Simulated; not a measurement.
# STM images of Ir(210)

Constant-current images of Ir(210), simulated with PBE-D3(BJ), 18 × 14 k-points in the plane, at a sample bias of −1.5 V and +1.5 V. Heights count from the topmost atom.

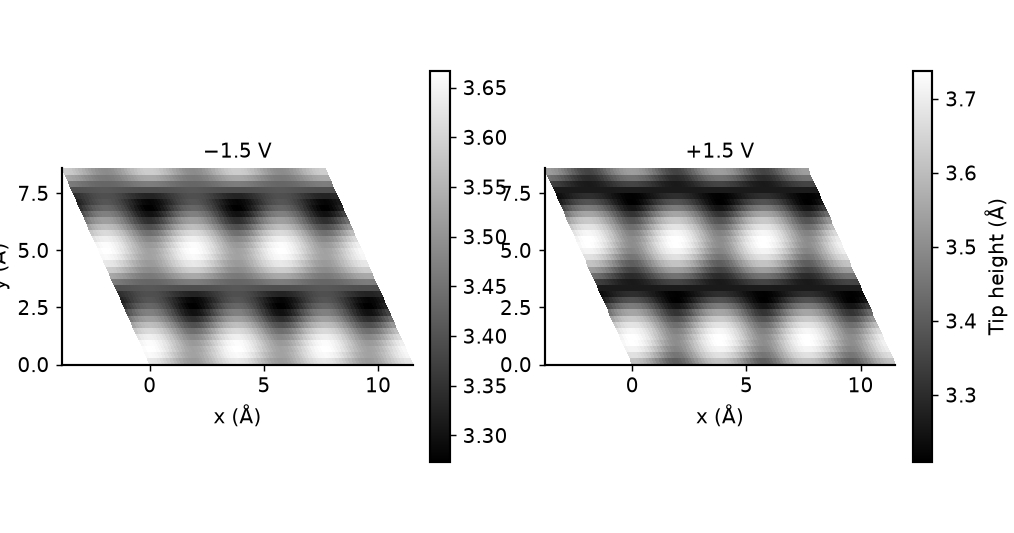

At −1.5 V, where electrons tunnel out of filled states of the sample, the tip stands highest 0.3 Å beside an Ir atom of the outermost layer, and its height varies by 0.39 Å. At +1.5 V, where electrons tunnel into empty states of the sample, the tip stands highest over an Ir atom of the outermost layer, and its height varies by 0.53 Å. The images rest on the density of states at the tip's centre (Tersoff–Hamann), without a real tip's shape or forces.

The run (SCF and DOS, PBE-D3(BJ), Ir, 11 atoms, k-mesh 18×14×1, cutoff 420 eV) took 6 min on 4 threads of Arm Neoverse V1, shared host.
